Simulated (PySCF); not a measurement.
# BrClH4Si2: core binding energies at several levels of theory, part 2 of 4

PySCF 2.14.0. Atoms count from 0. Earlier steps stand in the parts before.

## (5) X-ray photoelectron lines: PBE0, X2C

The job: settings as JSON, then the geometry in Å.

```
{"job": {"kind": "xps", "xc": "PBE0"}, "charge": 0, "multiplicity": 1}
Si    -0.626744     0.623872    -0.525415
Si    -0.613507    -1.385242     0.667758
Cl     1.299075    -2.169464     0.583161
Br    -1.143448    -0.908112     2.777736
H      0.382786     1.516818     0.115551
H     -0.257781     0.374131    -1.951087
H     -1.983278     1.243085    -0.451208
H     -1.558510    -2.435899     0.201786
```

Level: delta-SCF UKS PBE0, pcX-2 on the ionised atom, pcseg-1 elsewhere, spin-free X2C.

What it wrote:

```text
ground state, core basis on atom 0 (Si), 143 functions
  cycle   1  E = -3642.00611521  |g| = 3.12e-01
  cycle   2  E = -3641.98802117  |g| = 3.93e-01
  cycle   3  E = -3642.03816440  |g| = 2.31e-02
  cycle   4  E = -3642.03831157  |g| = 8.55e-03
  cycle   5  E = -3642.03833264  |g| = 1.65e-03
  cycle   6  E = -3642.03833544  |g| = 4.34e-04
  E(ground) = -3642.04189720 Eh
hole in Si 1s of atom 0
  cycle   1  E = -3573.16458534  |g| = 4.38e+00
  cycle   2  E = -3573.61262215  |g| = 1.87e+00
  cycle   3  E = -3574.11591267  |g| = 4.88e-01
  cycle   4  E = -3574.22876967  |g| = 1.88e-01
  cycle   5  E = -3574.25079352  |g| = 5.53e-02
  cycle   6  E = -3574.25270944  |g| = 7.43e-03
  cycle   7  E = -3574.25274728  |g| = 2.03e-03
  cycle   8  E = -3574.25274971  |g| = 2.86e-04
  E(ion) = -3574.25627249 Eh   <S^2> = 0.7520   hole on atom = 1.000   binding energy = 1844.541 eV
hole in Si 2p of atom 0
  cycle   1  E = -3637.77348878  |g| = 1.22e+00
  cycle   2  E = -3637.82287437  |g| = 9.08e-01
  cycle   3  E = -3638.09422687  |g| = 1.50e-01
  cycle   4  E = -3638.10653475  |g| = 7.32e-02
  cycle   5  E = -3638.10982144  |g| = 2.00e-02
  cycle   6  E = -3638.11008972  |g| = 2.16e-03
  cycle   7  E = -3638.11009323  |g| = 6.72e-04
  cycle   8  E = -3638.11009417  |g| = 2.24e-04
  E(ion) = -3638.11361685 Eh   <S^2> = 0.7537   hole on atom = 1.002   binding energy = 106.894 eV
  2p3/2 = 106.674 eV   2p1/2 = 107.290 eV
ground state, core basis on atom 1 (Si), 143 functions
  cycle   1  E = -3642.04463975  |g| = 2.09e-01
  cycle   2  E = -3642.04462463  |g| = 3.41e-02
  cycle   3  E = -3642.04454747  |g| = 3.37e-02
  cycle   4  E = -3642.04485268  |g| = 3.81e-03
  cycle   5  E = -3642.04485805  |g| = 2.94e-04
  E(ground) = -3642.04760705 Eh
hole in Si 1s of atom 1
  cycle   1  E = -3573.10793013  |g| = 4.39e+00
  cycle   2  E = -3572.98981277  |g| = 2.19e+00
  cycle   3  E = -3573.54466555  |g| = 9.80e-01
  cycle   4  E = -3574.13357394  |g| = 3.33e-01
  cycle   5  E = -3574.20267532  |g| = 3.87e-02
  cycle   6  E = -3574.20329398  |g| = 1.28e-02
  cycle   7  E = -3574.20340771  |g| = 3.70e-03
  cycle   8  E = -3574.20341557  |g| = 8.57e-04
  cycle   9  E = -3574.20341766  |g| = 2.42e-04
  E(ion) = -3574.20615552 Eh   <S^2> = 0.7521   hole on atom = 1.000   binding energy = 1846.060 eV
hole in Si 2p of atom 1
  cycle   1  E = -3637.72640100  |g| = 1.23e+00
  cycle   2  E = -3637.39587126  |g| = 1.27e+00
  cycle   3  E = -3637.98383169  |g| = 3.62e-01
  cycle   4  E = -3638.06784594  |g| = 7.96e-02
  cycle   5  E = -3638.07171898  |g| = 1.32e-02
  cycle   6  E = -3638.07184274  |g| = 2.38e-03
  cycle   7  E = -3638.07184735  |g| = 7.95e-04
  cycle   8  E = -3638.07184784  |g| = 3.61e-04
  E(ion) = -3638.07457341 Eh   <S^2> = 0.7532   hole on atom = 1.003   binding energy = 108.112 eV
  2p3/2 = 107.968 eV   2p1/2 = 108.591 eV
ground state, core basis on atom 2 (Cl), 143 functions
  cycle   1  E = -3642.16083487  |g| = 3.24e-01
  cycle   2  E = -3642.16094649  |g| = 3.17e-02
  cycle   3  E = -3642.16094383  |g| = 2.18e-02
  cycle   4  E = -3642.16104857  |g| = 5.30e-03
  cycle   5  E = -3642.16105524  |g| = 8.44e-04
  cycle   6  E = -3642.16105674  |g| = 8.95e-05
  E(ground) = -3642.16458331 Eh
hole in Cl 1s of atom 2
  cycle   1  E = -3537.06477382  |g| = 5.51e+00
  cycle   2  E = -3537.71751359  |g| = 1.99e+00
  cycle   3  E = -3538.18949633  |g| = 5.45e-01
  cycle   4  E = -3538.30049505  |g| = 1.81e-01
  cycle   5  E = -3538.31880890  |g| = 6.56e-02
  cycle   6  E = -3538.32144202  |g| = 7.39e-03
  cycle   7  E = -3538.32147870  |g| = 2.48e-03
  cycle   8  E = -3538.32148173  |g| = 1.87e-04
  E(ion) = -3538.32498860 Eh   <S^2> = 0.7512   hole on atom = 1.000   binding energy = 2825.619 eV
hole in Cl 2p of atom 2
  cycle   1  E = -3634.11563381  |g| = 1.66e+00
  cycle   2  E = -3634.24796416  |g| = 1.11e+00
  cycle   3  E = -3634.56691242  |g| = 1.65e-01
  cycle   4  E = -3634.57880345  |g| = 1.01e-01
  cycle   5  E = -3634.58549770  |g| = 2.14e-02
  cycle   6  E = -3634.58576227  |g| = 2.59e-03
  cycle   7  E = -3634.58576628  |g| = 5.37e-04
  cycle   8  E = -3634.58576513  |g| = 1.30e-04
  E(ion) = -3634.58934419 Eh   <S^2> = 0.7525   hole on atom = 1.001   binding energy = 206.133 eV
  2p3/2 = 205.485 eV   2p1/2 = 207.132 eV
```

Wall time 56 s (1 thread of Arm Neoverse N1, shared host); peak memory 0.64 GiB.

The holes in one table. −ε is the ground-state orbital energy:

```csv
hole,stands for,environment,ΔSCF (eV; 2p as the shell's mean),−ε (eV),⟨S²⟩
Si1s on Si0,Si0,"silicon bonded to Si, 3 H",1844.54,1807.1,0.752
Si2p on Si0,Si0,"silicon bonded to Si, 3 H",106.88,100.0,0.754
Si1s on Si1,Si1,"silicon bonded to Br, Cl, Si, H",1846.06,1808.8,0.752
Si2p on Si1,Si1,"silicon bonded to Br, Cl, Si, H",108.18,101.6,0.753
Cl1s on Cl2,Cl2,chlorine bonded to Si,2825.62,2777.3,0.751
Cl2p on Cl2,Cl2,chlorine bonded to Si,206.03,197.7,0.752
```

With the spin-orbit splitting: Si0 2p3/2 106.67, 2p1/2 107.29 eV; Si1 2p3/2 107.97, 2p1/2 108.59 eV; Cl2 2p3/2 205.49, 2p1/2 207.13 eV. The table gives each 2p level as the mean over the whole 2p shell (two parts 2p3/2, one part 2p1/2), which differs a little from the single hole in the log.

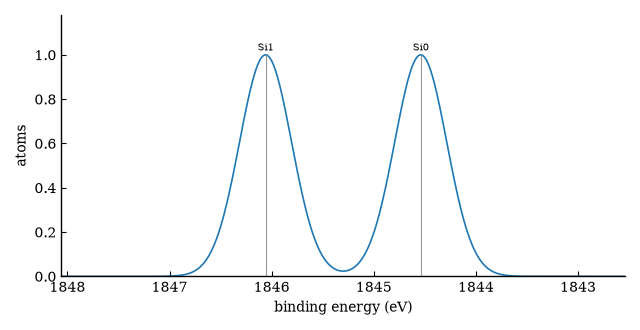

The Si1s photoelectron lines, weighted by the number of atoms. Lines are broadened to a width of 0.60 eV (Gaussian).

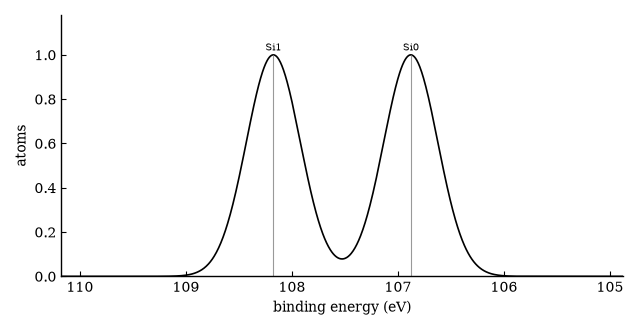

The Si2p photoelectron lines, weighted by the number of atoms. Lines are broadened to a width of 0.60 eV (Gaussian).

## (6) Core holes by ΔSCF: PBE, X2C

Settings changed since step 5:

```diff
@@ -1,2 +1,2 @@
-{"job": {"kind": "xps", "xc": "PBE0"}, "charge": 0, "multiplicity": 1}
+{"job": {"kind": "xps", "xc": "PBE"}, "charge": 0, "multiplicity": 1}
 Si    -0.626744     0.623872    -0.525415
```

Level: delta-SCF UKS PBE, pcX-2 on the ionised atom, pcseg-1 elsewhere, spin-free X2C.

What it wrote:

```text
ground state, core basis on atom 0 (Si), 143 functions
  cycle   1  E = -3641.83707678  |g| = 3.09e-01
  cycle   2  E = -3641.78490575  |g| = 5.06e-01
  cycle   3  E = -3641.86663240  |g| = 5.59e-02
  cycle   4  E = -3641.86772695  |g| = 1.52e-02
  cycle   5  E = -3641.86778786  |g| = 4.42e-03
  cycle   6  E = -3641.86779598  |g| = 1.55e-03
  cycle   7  E = -3641.86779949  |g| = 2.15e-04
  E(ground) = -3641.87264942 Eh
hole in Si 1s of atom 0
  cycle   1  E = -3573.02807614  |g| = 4.42e+00
  cycle   2  E = -3569.83811483  |g| = 3.08e+00
  cycle   3  E = -3564.58045401  |g| = 2.62e+00
  cycle   4  E = -3573.95262495  |g| = 4.70e-01
  cycle   5  E = -3573.82102711  |g| = 6.72e-01
  cycle   6  E = -3574.12044458  |g| = 8.97e-02
  cycle   7  E = -3574.12486796  |g| = 3.01e-02
  cycle   8  E = -3574.12543592  |g| = 4.50e-03
  cycle   9  E = -3574.12545269  |g| = 1.08e-03
  cycle  10  E = -3574.12545345  |g| = 2.98e-04
  E(ion) = -3574.13024135 Eh   <S^2> = 0.7515   hole on atom = 1.000   binding energy = 1843.365 eV
hole in Si 2p of atom 0
  cycle   1  E = -3637.61294120  |g| = 1.23e+00
  cycle   2  E = -3637.07277419  |g| = 1.39e+00
  cycle   3  E = -3637.84442749  |g| = 3.74e-01
  cycle   4  E = -3637.93232577  |g| = 1.78e-01
  cycle   5  E = -3637.94842189  |g| = 7.93e-02
  cycle   6  E = -3637.95290756  |g| = 1.01e-02
  cycle   7  E = -3637.95297677  |g| = 2.40e-03
  cycle   8  E = -3637.95298355  |g| = 5.39e-04
  cycle   9  E = -3637.95298238  |g| = 1.86e-04
  E(ion) = -3637.95777401 Eh   <S^2> = 0.7523   hole on atom = 1.002   binding energy = 106.529 eV
  2p3/2 = 106.304 eV   2p1/2 = 106.927 eV
ground state, core basis on atom 1 (Si), 143 functions
  cycle   1  E = -3641.87363100  |g| = 2.68e-01
  cycle   2  E = -3641.87326380  |g| = 5.83e-02
  cycle   3  E = -3641.87223601  |g| = 7.72e-02
  cycle   4  E = -3641.87395977  |g| = 1.07e-02
  cycle   5  E = -3641.87399307  |g| = 1.33e-03
  cycle   6  E = -3641.87399391  |g| = 2.10e-04
  E(ground) = -3641.87779470 Eh
hole in Si 1s of atom 1
  cycle   1  E = -3572.97547846  |g| = 4.42e+00
  cycle   2  E = -3571.68214883  |g| = 2.85e+00
  cycle   3  E = -3572.41472233  |g| = 1.45e+00
  cycle   4  E = -3573.81341829  |g| = 6.60e-01
  cycle   5  E = -3574.05994248  |g| = 1.76e-01
  cycle   6  E = -3574.06639477  |g| = 1.36e-01
  cycle   7  E = -3574.07941727  |g| = 3.23e-02
  cycle   8  E = -3574.08020743  |g| = 7.42e-03
  cycle   9  E = -3574.08024849  |g| = 2.10e-03
  cycle  10  E = -3574.08025061  |g| = 3.72e-04
  E(ion) = -3574.08403031 Eh   <S^2> = 0.7515   hole on atom = 1.000   binding energy = 1844.762 eV
hole in Si 2p of atom 1
  cycle   1  E = -3637.56987030  |g| = 1.24e+00
  cycle   2  E = -3636.46426910  |g| = 1.81e+00
  cycle   3  E = -3637.71196067  |g| = 5.39e-01
  cycle   4  E = -3637.89427133  |g| = 1.94e-01
  cycle   5  E = -3637.91673741  |g| = 4.78e-02
  cycle   6  E = -3637.91850131  |g| = 1.01e-02
  cycle   7  E = -3637.91856837  |g| = 3.26e-03
  cycle   8  E = -3637.91857216  |g| = 1.55e-03
  cycle   9  E = -3637.91857806  |g| = 3.30e-04
  E(ion) = -3637.92233869 Eh   <S^2> = 0.7519   hole on atom = 1.002   binding energy = 107.633 eV
  2p3/2 = 107.498 eV   2p1/2 = 108.130 eV
ground state, core basis on atom 2 (Cl), 143 functions
  cycle   1  E = -3641.99091067  |g| = 4.13e-01
  cycle   2  E = -3641.99086333  |g| = 5.34e-02
  cycle   3  E = -3641.99038239  |g| = 5.71e-02
  cycle   4  E = -3641.99123472  |g| = 1.43e-02
  cycle   5  E = -3641.99130246  |g| = 3.08e-03
  cycle   6  E = -3641.99130090  |g| = 4.06e-04
  E(ground) = -3641.99613743 Eh
hole in Cl 1s of atom 2
  cycle   1  E = -3536.94052402  |g| = 5.56e+00
  cycle   2  E = -3536.76267166  |g| = 2.54e+00
  cycle   3  E = -3537.32720306  |g| = 1.23e+00
  cycle   4  E = -3538.12996501  |g| = 3.45e-01
  cycle   5  E = -3538.18477385  |g| = 1.79e-01
  cycle   6  E = -3538.20535758  |g| = 5.30e-02
  cycle   7  E = -3538.20716321  |g| = 1.22e-02
  cycle   8  E = -3538.20726609  |g| = 1.59e-03
  cycle   9  E = -3538.20726832  |g| = 5.17e-04
  cycle  10  E = -3538.20726632  |g| = 1.46e-04
  E(ion) = -3538.21209719 Eh   <S^2> = 0.7510   hole on atom = 1.000   binding energy = 2824.108 eV
hole in Cl 2p of atom 2
  cycle   1  E = -3633.95885178  |g| = 1.67e+00
  cycle   2  E = -3633.46897707  |g| = 1.59e+00
  cycle   3  E = -3634.27011651  |g| = 4.56e-01
  cycle   4  E = -3634.39167053  |g| = 2.47e-01
  cycle   5  E = -3634.42880365  |g| = 8.33e-02
  cycle   6  E = -3634.43294564  |g| = 1.50e-02
  cycle   7  E = -3634.43310328  |g| = 3.35e-03
  cycle   8  E = -3634.43310952  |g| = 5.25e-04
  cycle   9  E = -3634.43311047  |g| = 1.26e-04
  E(ion) = -3634.43803543 Eh   <S^2> = 0.7515   hole on atom = 1.001   binding energy = 205.666 eV
  2p3/2 = 204.991 eV   2p1/2 = 206.652 eV
```

It took 24 s on 1 thread of Arm Neoverse N1, shared host; peak memory 0.48 GiB.

Binding energies by hole, beside the orbital energy of the ground state; the difference holds orbital relaxation and, for a density functional, its self-interaction error:

```csv
hole,stands for,environment,ΔSCF (eV; 2p as the shell's mean),−ε (eV),⟨S²⟩
Si1s on Si0,Si0,"silicon bonded to Si, 3 H",1843.36,1783.9,0.752
Si2p on Si0,Si0,"silicon bonded to Si, 3 H",106.51,94.5,0.752
Si1s on Si1,Si1,"silicon bonded to Br, Cl, Si, H",1844.76,1785.5,0.752
Si2p on Si1,Si1,"silicon bonded to Br, Cl, Si, H",107.71,95.9,0.752
Cl1s on Cl2,Cl2,chlorine bonded to Si,2824.11,2748.7,0.751
Cl2p on Cl2,Cl2,chlorine bonded to Si,205.54,190.4,0.751
```

With the spin-orbit splitting: Si0 2p3/2 106.30, 2p1/2 106.93 eV; Si1 2p3/2 107.50, 2p1/2 108.13 eV; Cl2 2p3/2 204.99, 2p1/2 206.65 eV. The table gives each 2p level as the mean over the whole 2p shell (two parts 2p3/2, one part 2p1/2), which differs a little from the single hole in the log.

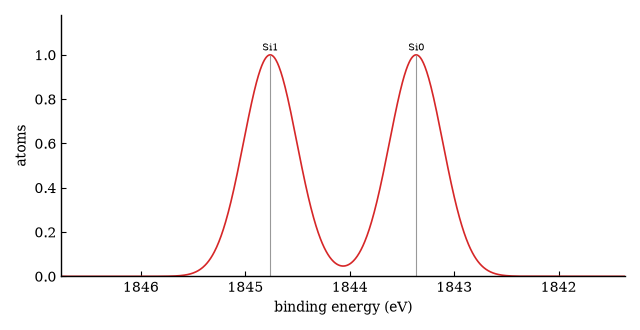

The Si1s photoelectron lines, weighted by the number of atoms. Lines are broadened to a width of 0.60 eV (Gaussian).

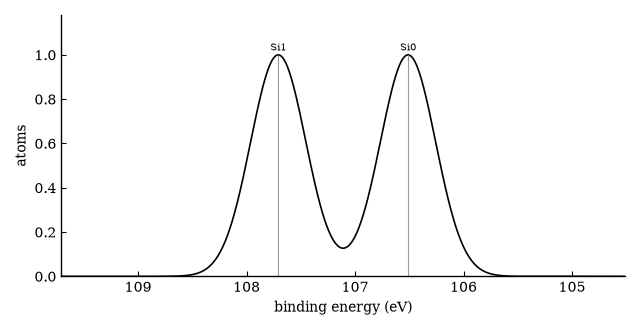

The Si2p photoelectron lines, weighted by the number of atoms. Lines are broadened to a width of 0.60 eV (Gaussian).

[end of part 2 of 4]
